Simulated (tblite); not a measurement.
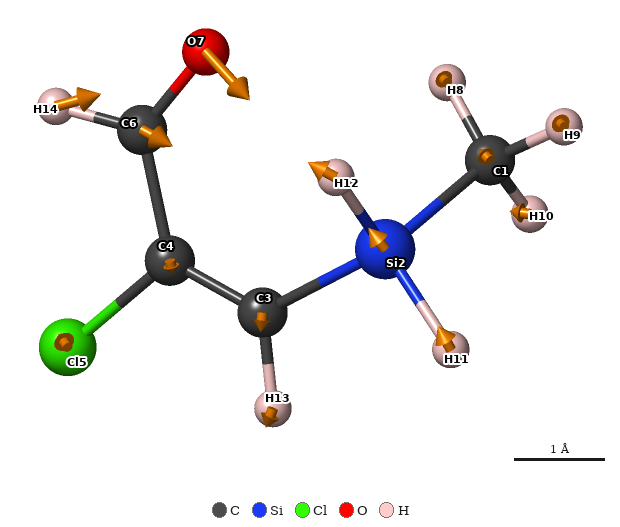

This is a relaxation of C$_{4}$H$_{7}$ClOSi. The starting structure is drawn; orange arrows show the displacements, 2 times their true length. The two geometries are superimposed by the best rigid fit.

Style: ball-and-stick. Shown at a tilt.

Theory: tblite, GFN2-xTB geometry optimisation, gas phase. 

Question: Which element moves most?

Answer: Oxygen: up to 0.42 Å, against 0.27 Å for hydrogen.

Question: What happened in the run?

Answer: After 58 geometry steps the energy has fallen by 5.74 kcal/mol. The largest move after the best rigid fit is that of O7, 0.42 Å. Largest moves by element: O 0.42 Å, H 0.27 Å, C 0.22 Å, Si 0.16 Å, Cl 0.14 Å. Near-neighbour distances that change, for instance: Si2–O7 3.189 → 2.643 Å, Si2–C3 1.836 → 1.902 Å, C1–Si2 1.849 → 1.899 Å, C4–C6 1.497 → 1.456 Å. Among the angles between lasting bonds that change: Si2–C3–H13 109.7° → 118.8°, Si2–C3–C4 130.8° → 122.2°, C3–C4–C6 126.8° → 120.7°. Cost: 0.64 s on 1 thread of Arm Neoverse N1, on a shared host.
